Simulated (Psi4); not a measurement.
# C3H8O (1-propanol): CAM-B3LYP/cc-pVDZ

Aim: the vertical ionisation energy of C3H8O (1-propanol) at CAM-B3LYP/cc-pVDZ, from 2 runs. 

The calculation is run with Psi4 1.11.

## (1) Starting point

C3H8O has 12 atoms, charge 0, and is taken as a singlet. SMILES: `CCCO`. Geometry: relaxed at PBE0-D4/def2-TZVP. This is one conformer, not always the lowest.

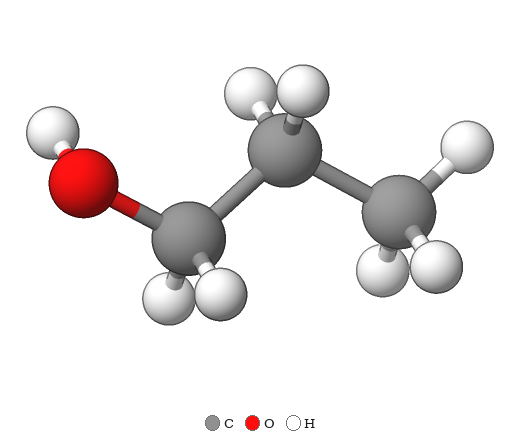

Viewed from a chosen angle; carbon grey, oxygen red, hydrogen white.

## (2) A single-point energy at CAM-B3LYP/cc-pVDZ

The input, calc.py:

```python
import psi4

psi4.set_memory('1600 MB')
psi4.set_num_threads(1)
psi4.core.set_output_file('psi4.out', False)

mol = psi4.geometry("""
0 1
C     -0.969100     1.139200    -0.250500
C     -0.161900     0.113800     0.526800
C      0.802100    -0.651000    -0.358500
O      1.602700    -1.571400     0.351900
H     -1.556100     0.666100    -1.042600
H     -1.662800     1.676100     0.399200
H     -0.316500     1.879500    -0.721400
H     -0.839700    -0.597900     1.015100
H      0.408200     0.599300     1.325000
H      0.247500    -1.152600    -1.166000
H      1.500700     0.042600    -0.835000
H      1.022000    -2.198800     0.790000
units angstrom
symmetry c1
no_reorient
no_com
""")

psi4.set_options({
    'reference': 'rks',
    'puream': True,
    'e_convergence': 1e-09,
    'd_convergence': 1e-08,
    'scf_type': 'pk',
    'dft_radial_points': 99,
    'dft_spherical_points': 590,
})

e_tot, wfn = psi4.energy("cam-b3lyp/cc-pVDZ", return_wfn=True)
psi4.oeprop(wfn, "WIBERG_LOWDIN_INDICES", "MULLIKEN_CHARGES", "QUADRUPOLE")
print('E =', round(e_tot, 9))
for k, v in sorted(psi4.core.scalar_variables().items()):
    print(f'{k:45s} {v:18.10f}')
```

Run with:

```
python calc.py
```

psi4.out:

```text
[...]
  Running in c1 symmetry.
[...]
  Nuclear repulsion =  130.787040559122971
[...]
  Multiplicity = 1
[...]
  Nalpha       = 17
  Nbeta        = 17
[...]
    Number of basis functions: 96
[...]
   @RKS iter   1:  -193.99152065829483   -3.40372e-01   7.52200e-03 ADIIS/DIIS
[...]
   @RKS iter  12:  -194.25363271230378   -1.13687e-12   1.51202e-09 DIIS
[...]
    Orbital Energies [Eh]
    ---------------------
    Doubly Occupied:
       1A    -19.199313     2A    -10.295067     3A    -10.253239
       4A    -10.251648     5A     -1.093825     6A     -0.863323
       7A     -0.749583     8A     -0.672739     9A     -0.573077
      10A     -0.532164    11A     -0.490277    12A     -0.481185
      13A     -0.450025    14A     -0.417078    15A     -0.404512
      16A     -0.377563    17A     -0.326675
[...]
  @RKS Final Energy:  -194.25363271230378
   => Energetics <=
    Nuclear Repulsion Energy =            130.7870405591229712
    One-Electron Energy =                -521.5468921399385636
    Two-Electron Energy =                 216.5901505954660990
    DFT Exchange-Correlation Energy =     -20.0839317269542548
    Empirical Dispersion Energy =           0.0000000000000000
    VV10 Nonlocal Energy =                  0.0000000000000000
    Total Energy =                       -194.2536327123037836
[...]
 Multipole Moments:
 ------------------------------------------------------------------------------------
     Multipole            Electronic (a.u.)      Nuclear  (a.u.)        Total (a.u.)
 ------------------------------------------------------------------------------------
 L = 1.  Multiply by 2.5417464519 to convert [e a0] to [Debye]
 Dipole X            :        -18.8595557           18.2386917           -0.6208640
 Dipole Y            :         15.2047921          -15.2026577            0.0021344
 Dipole Z            :         -3.9035922            3.9425356            0.0389435
 Magnitude           :                                                    0.6220879
 L = 2.  Multiply by 1.3450342976 to convert [e a0^2] to [Debye ang]
 Quadrupole XX       :       -164.7514088          141.8343054          -22.9171034
 Quadrupole XY       :        131.2661413         -129.1140734            2.1520679
[...]
  Mulliken Charges: (a.u.)
   Center  Symbol    Alpha    Beta     Spin     Total
       1     C     3.01688  3.01688  0.00000 -0.03376
       2     C     3.03472  3.03472  0.00000 -0.06944
       3     C     2.92929  2.92929  0.00000  0.14141
       4     O     4.13298  4.13298  0.00000 -0.26595
       5     H     0.48996  0.48996  0.00000  0.02008
       6     H     0.49000  0.49000  0.00000  0.01999
       7     H     0.48833  0.48833  0.00000  0.02334
       8     H     0.50021  0.50021  0.00000 -0.00041
       9     H     0.49141  0.49141  0.00000  0.01719
      10     H     0.50195  0.50195  0.00000 -0.00389
      11     H     0.49063  0.49063  0.00000  0.01874
[...]
```

Standard output:

```text
E = -194.253632712
CURRENT ENERGY                                   -194.2536327123
CURRENT REFERENCE ENERGY                         -194.2536327123
DD SOLVATION ENERGY                                 0.0000000000
DFT FUNCTIONAL TOTAL ENERGY                      -194.2536327123
DFT TOTAL ENERGY                                 -194.2536327123
DFT VV10 ENERGY                                     0.0000000000
DFT XC ENERGY                                     -20.0839317270
GRID ELECTRONS ALPHA                               17.0000009739
GRID ELECTRONS BETA                                17.0000009739
GRID ELECTRONS TOTAL                               34.0000019478
NUCLEAR REPULSION ENERGY                          130.7870405591
ONE-ELECTRON ENERGY                              -521.5468921399
PCM POLARIZATION ENERGY                             0.0000000000
PE ENERGY                                           0.0000000000
SCF ITERATION ENERGY                             -194.2536327123
SCF ITERATIONS                                     12.0000000000
SCF TOTAL ENERGY                                 -194.2536327123
TWO-ELECTRON ENERGY                               216.5901505955
XC GRID RADIAL POINTS                              99.0000000000
XC GRID SPHERICAL POINTS                          590.0000000000
XC GRID TOTAL POINTS                           657209.0000000000
```

It took 40 s on 1 thread of Intel Xeon Platinum 8375C at 2.90GHz (Ice Lake), shared host; peak memory 0.93 GiB.

## (3) The doublet cation: energy and gradient at UCAM-B3LYP/cc-pVDZ

The input, job.dat:

```
memory 1600 MB

molecule m {
  1 2
  C     -0.969100     1.139200    -0.250500
  C     -0.161900     0.113800     0.526800
  C      0.802100    -0.651000    -0.358500
  O      1.602700    -1.571400     0.351900
  H     -1.556100     0.666100    -1.042600
  H     -1.662800     1.676100     0.399200
  H     -0.316500     1.879500    -0.721400
  H     -0.839700    -0.597900     1.015100
  H      0.408200     0.599300     1.325000
  H      0.247500    -1.152600    -1.166000
  H      1.500700     0.042600    -0.835000
  H      1.022000    -2.198800     0.790000
  symmetry c1
  no_reorient
  no_com
}

set {
  basis                cc-pVDZ
  reference            uks
  puream               true
  e_convergence        1e-09
  d_convergence        1e-08
  scf_type             pk
  dft_radial_points    99
  dft_spherical_points 590
  maxiter              200
}

energy_value, wavefunction = gradient('cam-b3lyp', return_wfn=True)
oeprop(wavefunction, 'MAYER_INDICES', 'WIBERG_LOWDIN_INDICES', 'DIPOLE', title='CAM-B3LYP')
```

Run with:

```
psi4 -n 1 job.dat job.out
```

job.out:

```text
[...]
  Running in c1 symmetry.
[...]
  Nuclear repulsion =  130.787040559122971
[...]
  Multiplicity = 2
[...]
  Nalpha       = 17
  Nbeta        = 16
[...]
    Number of basis functions: 96
[...]
   @UKS iter   1:  -193.70861912214988   -5.74708e-02   5.72180e-03 ADIIS/DIIS
[...]
   @UKS iter  19:  -193.87874828694166   -3.78009e-12   8.68963e-09 DIIS
[...]
   @S^2 Observed:                7.545819259E-01
[...]
    Orbital Energies [Eh]
    ---------------------
    Alpha Occupied:
       1A    -19.607968     2A    -10.579454     3A    -10.498403
       4A    -10.441797     5A     -1.466055     6A     -1.115249
       7A     -1.007701     8A     -0.916855     9A     -0.879169
      10A     -0.810124    11A     -0.803399    12A     -0.739457
      13A     -0.694686    14A     -0.666604    15A     -0.648083
      16A     -0.617910    17A     -0.603699
    Alpha Virtual:
      18A     -0.136414    19A     -0.082096    20A     -0.054814
      21A     -0.048273    22A     -0.000666    23A      0.001875
      24A      0.009221    25A      0.035009    26A      0.039194
[...]
  @UKS Final Energy:  -193.87874828694166
   => Energetics <=
    Nuclear Repulsion Energy =            130.7870405591229712
    One-Electron Energy =                -512.5396346822215037
    Two-Electron Energy =                 207.7153509570281926
    DFT Exchange-Correlation Energy =     -19.8415051208713002
    Empirical Dispersion Energy =           0.0000000000000000
    VV10 Nonlocal Energy =                  0.0000000000000000
    Total Energy =                       -193.8787482869416579
[...]
  -Total Gradient:
     Atom            X                  Y                   Z
    ------   -----------------  -----------------  -----------------
       1       -0.010452874040     0.006338534696     0.017105469517
       2        0.037449173815    -0.007528280098    -0.031969488717
       3       -0.056655485534     0.000163939537     0.010167617484
       4        0.011308686899    -0.034592950446     0.024512974889
       5        0.004289055632     0.001231111282     0.002481031869
       6        0.001897213467     0.000291732881    -0.009364797972
       7       -0.002241798628    -0.004153626143     0.001211598116
       8        0.002866699713     0.002586036782    -0.001606563247
       9       -0.008505808458     0.000298908882    -0.000780282889
      10        0.011891557526     0.012215350860     0.000509884446
      11       -0.004958816906     0.000877603174     0.001722088243
      12        0.013111333259     0.022273689766    -0.013990773743
[...]
 Multipole Moments:
 ------------------------------------------------------------------------------------
     Multipole            Electronic (a.u.)      Nuclear  (a.u.)        Total (a.u.)
 ------------------------------------------------------------------------------------
 L = 1.  Multiply by 2.5417464519 to convert [e a0] to [Debye]
 Dipole X            :        -17.6091474           18.2386917            0.6295443
 Dipole Y            :         13.8049778          -15.2026577           -1.3976799
 Dipole Z            :         -3.7617273            3.9425356            0.1808083
 Magnitude           :                                                    1.5435436
[...]
```

Run time: 1.7 min. Hardware: 1 thread of Intel Xeon Platinum 8375C at 2.90GHz (Ice Lake), shared host; peak memory 0.93 GiB.

## (4) Results

At CAM-B3LYP/cc-pVDZ:

```
                                          quantity          value
                       singlet C3H8O: total energy  -194.25363 Eh
                      singlet C3H8O: dipole moment         1.58 D
                        singlet C3H8O: HOMO energy       -8.89 eV
                        singlet C3H8O: LUMO energy        2.76 eV
                      singlet C3H8O: HOMO–LUMO gap       11.65 eV
                      doublet cation: total energy  -193.87875 Eh
doublet cation: HOMO energy (highest over α and β)      -16.38 eV
 doublet cation: LUMO energy (lowest over α and β)      -11.48 eV
                              doublet cation: ⟨S²⟩          0.755
          doublet cation: largest force on an atom     2.960 eV/Å
vertical ionisation energy (to the doublet cation)      10.201 eV
```

In words: Removing an electron at fixed nuclei costs 10.20 eV (235 kcal/mol). −ε(HOMO) before ionisation, 8.89 eV, is 1.31 eV below this ionisation energy. Mulliken charges (singlet C3H8O) run from -0.27 on O4 to +0.14 on C3.
